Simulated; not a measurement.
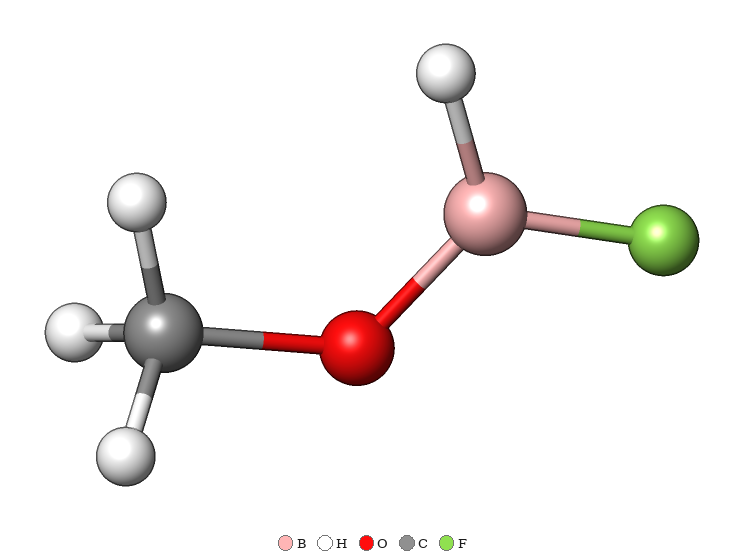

Harmonic vibrations computed with RKS PBE0-D4/def2-TZVP at a stationary point of the same level.

**Is this a minimum or a saddle point?**

A minimum: no imaginary frequency, and the lowest mode lies at 130 cm⁻¹.

**List the wavenumbers.**

18 modes: 130, 192, 290, 515, 919, 1021, 1101, 1173, 1191, 1280, 1433, 1490, 1500, 1521, 2617, 3045, 3125, 3134 cm⁻¹.

The PBE0-D4/def2-TZVP vibrational analysis behind this (8 atoms in its input) took 56 s of wall time on 2 threads of Intel Xeon Platinum 8488C. The host was shared, so the time is rough. The program was a development build.
